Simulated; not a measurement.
## Electronic structure of CH₂AlGaSn (charge +1, doublet) in real space

Input file:

```
crystal:
  periodic: [false, false, false]
  atoms:
    - {symbol: C, position_ang: [-0.704615, 1.057369, -0.187338]}
    - {symbol: Al, position_ang: [0.449616, -0.213308, -1.141196]}
    - {symbol: Ga, position_ang: [0.811543, -2.313516, 0.744834]}
    - {symbol: Sn, position_ang: [-1.047242, 0.055626, 1.744296]}
    - {symbol: H, position_ang: [-0.124080, 1.976637, 0.049625]}
    - {symbol: H, position_ang: [-1.659392, 1.388682, -0.637139]}
basis:
  gaussian:
    orbitals: def2-TZVPD
total_charge: 1
magnetization:
  spin_polarized: true
  initial_magnetization: 1
hamiltonian:
  xc: pbe0
output:
  forces: true
  orbitals: {seedname: orbitals}
```

Run with:

```sh
dft run input.yaml --threads 2 --pin off --max-ram 4350MiB --events-out events.jsonl --progress --plain --runs-dir runs
```

Geometry: PBE0-D3(BJ)/def2-SVP; core potentials replace the inner electrons of Sn.

Method: isolated molecule in a Gaussian basis; Kohn-Sham density functional theory, functional PBE0.

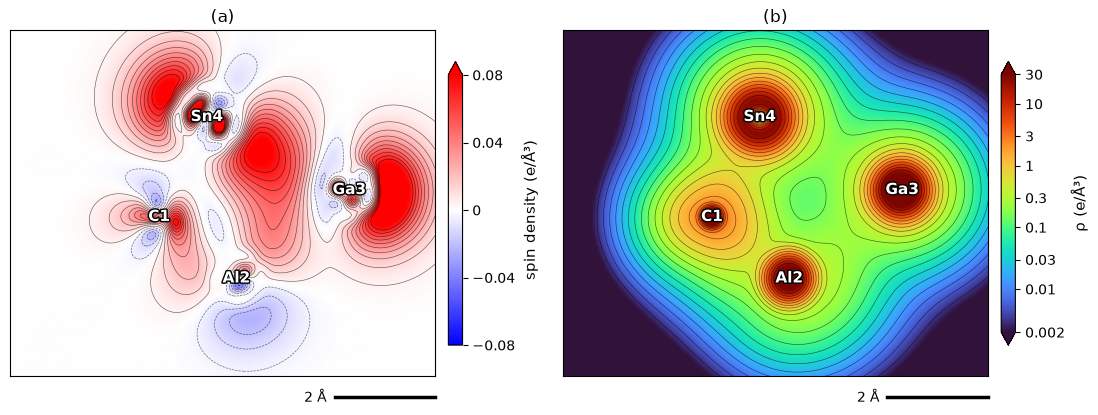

Figure 1. (a) spin density; (b) electron density on the plane of atoms Al2, C1 and Sn4.

What do the fields say about this system?

The section cuts through C, Al, Ga and Sn sites.
C–Al (1.96 Å): the density is about 0.67 e/Å³ at the midpoint.
C–Sn (2.20 Å): ρ is about 0.63 e/Å³ halfway.
Al–Ga (2.85 Å): ρ at the midpoint is about 0.23 e/Å³.
The unpaired spin (1 electron) lies mostly on Ga3 (about 0.5) and Sn4 (about 0.4), in electrons by Hirshfeld's partition.

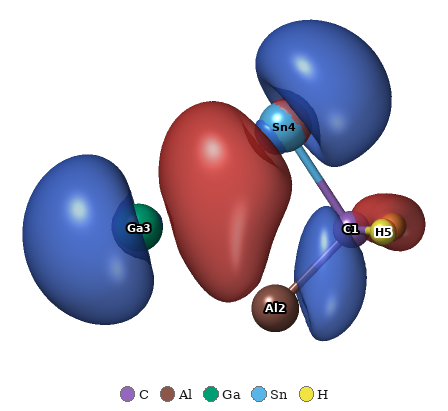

Figure 2. The HOMO (α) at ±0.08 Å⁻³ᐟ² (red and blue are the two phases), seen across its widest extent.

Where does this orbital lie, and at what energy?

Its weight (Hirshfeld) is mainly on Ga3 (about 45 %), Sn4 (about 40 %), Al2 (about 10 %) and C1 (about 5 %). Its energy is −9.73 eV.

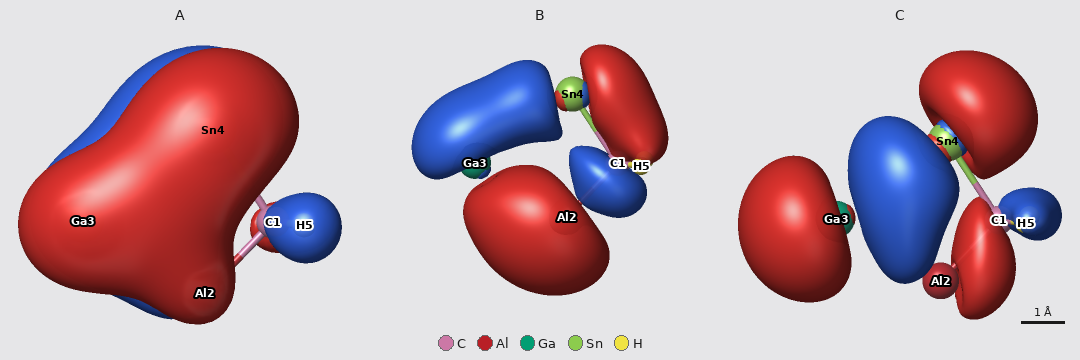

Figure 3. Three frontier orbitals at ±0.06 Å⁻³ᐟ² (blue and red are the two phases), in no order.

Order the three orbitals by energy and name them. All are α orbitals.

B is the HOMO−1 (α) (−10.51 eV). By Hirshfeld shares it lies mainly on Al2 (about 45 %), Ga3 (about 25 %), Sn4 (about 15 %) and C1 (about 15 %). C is the HOMO (α) (−9.73 eV). By Hirshfeld shares it lies mainly on Ga3 (about 45 %), Sn4 (about 40 %), Al2 (about 10 %) and C1 (about 5 %). A is the LUMO (α) (−7.78 eV). By Hirshfeld shares it lies mainly on Sn4 (about 55 %), Ga3 (about 25 %) and Al2 (about 10 %).

What is the gap between the highest occupied and lowest empty α orbitals?

1.95 eV between the orbital energies.

The run behind this (6 atoms in its input) took 54 s (wall time) on 2 threads of Intel Xeon at 2.5 GHz (Skylake/Cascade Lake). The host was shared with other jobs. The program was a development build.
